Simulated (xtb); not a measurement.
Energy and gradient calculation, with input and output: C$_{2}$H$_{7}$BSi

The run: energy and gradient calculation of C$_{2}$H$_{7}$BSi. Method and program: GFN0-xTB (xtb 6.7.1).

The geometry was optimised with GFN2-xTB.

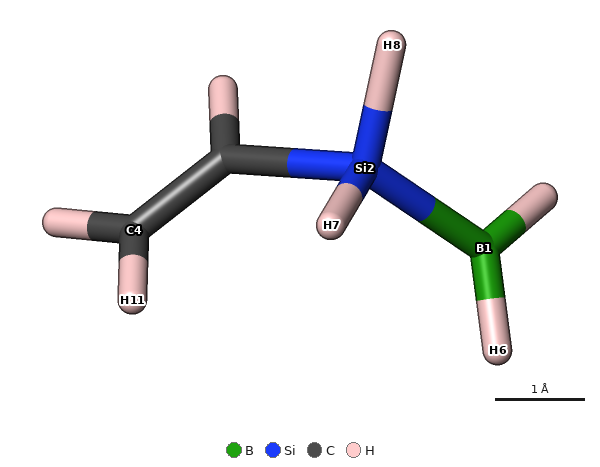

Figure 1. The structure as given in the input (stick view, seen at a tilt; atoms are numbered from 1 in the order of the input).

Input file (mol.coord):
```
$coord
     -2.174129906382      3.112284440952      1.107322817247  b
     -0.973662488452     -0.336012202220      1.684823120933  si
      0.424980508167     -1.512196639448     -1.400154777519  c
      2.863672071997     -1.559194128167     -1.941901462927  c
     -4.178392331421      3.520465283872      0.265412034204  h
     -0.893008977453      4.870882469790      1.505847159669  h
      1.012042826043     -0.659816773674      3.614309083220  h
     -2.914089965002     -2.225965093980      2.361571840684  h
     -0.899849786024     -2.150017001032     -2.829014494871  h
      3.588098581872     -2.222903737659     -3.732341376965  h
      4.268343294953     -0.945241007538     -0.596945585508  h
$end
```

Machine: 1 thread of Intel Xeon @ 2.90GHz (Ice Lake), 16 GiB of memory available, shared host.

Command:
```bash
xtb mol.coord --grad --gfn 0 > run.log 2> xtb.err
```

Output:
```
* xtb version 6.7.1
   ID    Z sym.   atoms
    1    5 b      1
    2   14 si     2
    3    6 c      3, 4
    4    1 h      5-11

           -------------------------------------------------
          |                Calculation Setup                |
           -------------------------------------------------

          program call               : xtb mol.coord --grad --gfn 0
          coordinate file            : mol.coord
          omp threads                :                     1

           -------------------------------------------------
          |                 G F N 0 - x T B                 |
           -------------------------------------------------

      * Hamiltonian:
        H0-scaling (s, p, d)           2.000000    2.486800    2.270000
        zeta-weighting                 1.000000
      * Dispersion:
        s8                             2.850000
        a1                             0.800000
        a2                             4.600000
        s9                             0.000000
      * Repulsion:
        kExp                           1.500000
        rExp                           1.000000
      * Coulomb:
        alpha                          0.000000
        third order                    atomic
        anisotropic                    false
      * Polar bond correction:
        rad-shift                      0.053700
        strength                      -0.012900
        en-exp                         3.484700
        en-scale                       0.509700

          ...................................................
          :                      SETUP                      :
          :.................................................:
          :  # basis functions                  36          :
          :  # atomic orbitals                  35          :
          :  # shells                           23          :
          :  # electrons                        22          :
          :  electronic temp.          300.0000000     K    :
          :  accuracy                    1.0000000          :
          :  -> integral cutoff          0.2500000E+02      :
          :  -> integral neglect         0.1000000E-07      :
          ...................................................
  Checking positiv definite overlap ...  done.

         #    Occupation            Energy/Eh            Energy/eV
      -------------------------------------------------------------
         1        2.0000           -0.6390179             -17.3886
       ...           ...                  ...                  ...
         5        2.0000           -0.5292270             -14.4010
         6        2.0000           -0.5097815             -13.8719
         7        2.0000           -0.4836592             -13.1610
         8        2.0000           -0.4718384             -12.8394
         9        2.0000           -0.4530070             -12.3269
        10        2.0000           -0.4388635             -11.9421
        11        2.0000           -0.3874421             -10.5428 (HOMO)
        12                         -0.2936450              -7.9905 (LUMO)
        13                         -0.2622661              -7.1366
        14                         -0.2271079              -6.1799
        15                         -0.2034597              -5.5364
        16                         -0.1732202              -4.7136
       ...                                ...                  ...
        35                          0.8837699              24.0486
      -------------------------------------------------------------
                  HL-Gap            0.0937971 Eh            2.5523 eV
             Fermi-level            0.0000000 Eh            0.0000 eV

 EHT (total)                   0 d,  0 h,  0 min,  0.002 sec
 EHT setup                      ...        0 min,  0.000 sec (  2.211%)
 Coordination number            ...        0 min,  0.000 sec (  1.129%)
 EEQ model density              ...        0 min,  0.000 sec (  1.430%)
 D4 Dispersion                  ...        0 min,  0.000 sec (  4.311%)
 Integral evaluation            ...        0 min,  0.001 sec ( 29.695%)
 Cholesky factorization         ...        0 min,  0.000 sec (  1.176%)
 Zeroth order Hamiltonian       ...        0 min,  0.000 sec ( 10.522%)
 Gradient calculation           ...        0 min,  0.001 sec ( 46.619%)

         :::::::::::::::::::::::::::::::::::::::::::::::::::::
         ::                     SUMMARY                     ::
         :::::::::::::::::::::::::::::::::::::::::::::::::::::
         :: total energy             -11.179697940034 Eh    ::
         :: gradient norm              0.021815987081 Eh/a0 ::
         :: HOMO-LUMO gap              2.552349599170 eV    ::
         ::.................................................::
         :: H0 energy                -11.308722066145 Eh    ::
         :: repulsion energy           0.185069411353 Eh    ::
         :: electrostat energy        -0.053552515936 Eh    ::
         :: -> Gsolv                   0.000000000000 Eh    ::
         ::    -> Gsasa                0.000000000000 Eh    ::
         ::    -> Gshift               0.000000000000 Eh    ::
         :: dispersion energy         -0.002492769307 Eh    ::
         :: short-range corr.         -0.000000000000 Eh    ::
         :: add. restraining           0.000000000000 Eh    ::
         :: total charge              -0.000000000000 e     ::
         :::::::::::::::::::::::::::::::::::::::::::::::::::::

           -------------------------------------------------
          |                Property Printout                |
           -------------------------------------------------

    * Orbital Energies and Occupations

         #    Occupation            Energy/Eh            Energy/eV
      -------------------------------------------------------------
         1        2.0000           -0.6390179             -17.3886
         2        2.0000           -0.6116503             -16.6439
         3        2.0000           -0.5856998             -15.9377
         4        2.0000           -0.5441743             -14.8077
         5        2.0000           -0.5292270             -14.4010
         6        2.0000           -0.5097815             -13.8719
         7        2.0000           -0.4836592             -13.1610
         8        2.0000           -0.4718384             -12.8394
         9        2.0000           -0.4530070             -12.3269
        10        2.0000           -0.4388635             -11.9421
        11        2.0000           -0.3874421             -10.5428 (HOMO)
        12                         -0.2936450              -7.9905 (LUMO)
        13                         -0.2622661              -7.1366
        14                         -0.2271079              -6.1799
        15                         -0.2034597              -5.5364
        16                         -0.1732202              -4.7136
        17                         -0.1469236              -3.9980
        18                         -0.1219044              -3.3172
        19                         -0.1130232              -3.0755
        20                         -0.1026064              -2.7921
        21                         -0.0936473              -2.5483
        22                         -0.0883410              -2.4039
       ...                                ...                  ...
        35                          0.8837699              24.0486
      -------------------------------------------------------------
                  HL-Gap            0.0937971 Eh            2.5523 eV
             Fermi-level            0.0000000 Eh            0.0000 eV

     #   Z          covCN         q      C6AA      α(0)
     1   5 b        2.817    -0.239    44.528    10.873
     2  14 si       3.658     0.501   137.574    21.699
     3   6 c        2.781    -0.329    39.322    10.238
     4   6 c        2.846    -0.265    37.147     9.957
     5   1 h        0.939     0.066     2.132     2.283
     6   1 h        0.939     0.068     2.107     2.270
     7   1 h        0.915    -0.099     5.516     3.674
     8   1 h        0.914    -0.104     5.692     3.732
     9   1 h        0.925     0.143     1.443     1.878
    10   1 h        0.926     0.131     1.530     1.934
    11   1 h        0.926     0.127     1.556     1.950

 Mol. C6AA /au·bohr⁶  :       1763.141040
 Mol. C8AA /au·bohr⁸  :      60756.333961
 Mol. α(0) /au        :         70.489039

Wiberg/Mayer (AO) data.
largest (>0.10) Wiberg bond orders for each atom

 ---------------------------------------------------------------------------
     #   Z sym  total        # sym  WBO       # sym  WBO       # sym  WBO
 ---------------------------------------------------------------------------
     1   5 b    2.742 --     2 si   0.978     5 h    0.850     6 h    0.849
     2  14 si   3.919 --     1 b    0.978     3 c    0.943     7 h    0.888
                             8 h    0.887
     3   6 c    3.892 --     4 c    1.955     9 h    0.957     2 si   0.943
     4   6 c    3.991 --     3 c    1.955    11 h    0.973    10 h    0.972
     5   1 h    0.896 --     1 b    0.850
     6   1 h    0.896 --     1 b    0.849
     7   1 h    0.917 --     2 si   0.888
     8   1 h    0.917 --     2 si   0.887
     9   1 h    0.993 --     3 c    0.957
    10   1 h    0.989 --     4 c    0.972
    11   1 h    0.989 --     4 c    0.973
 ---------------------------------------------------------------------------

Topologies differ in total number of bonds
Writing topology from bond orders to xtbtopo.mol

 dipole moment from electron density (au)
     X       Y       Z
  -0.1829   0.8666  -0.2036  total (Debye):    2.310

           -------------------------------------------------
          | TOTAL ENERGY              -11.179697940034 Eh   |
          | GRADIENT NORM               0.021815987081 Eh/α |
          | HOMO-LUMO GAP               2.552349599170 eV   |
           -------------------------------------------------

------------------------------------------------------------------------
------------------------------------------------------------------------
 total:
 *  cpu-time:     0 d,  0 h,  0 min,  0.011 sec
 * ratio c/w:     0.999 speedup
 SCF:
 *  cpu-time:     0 d,  0 h,  0 min,  0.002 sec
 * ratio c/w:     1.000 speedup
```

Standard error:
```
normal termination of xtb
```

Key numbers:

- outcome: converged
- electrons treated: 22
- total energy: −11.179698 hartree
- dispersion energy: −0.002493 hartree
- basis functions: 36
- largest force: 0.734 eV/Å
- HOMO: −10.54 eV
- LUMO: −7.99 eV
- dipole moment: 2.31 D
- peak memory: 0.071 GiB
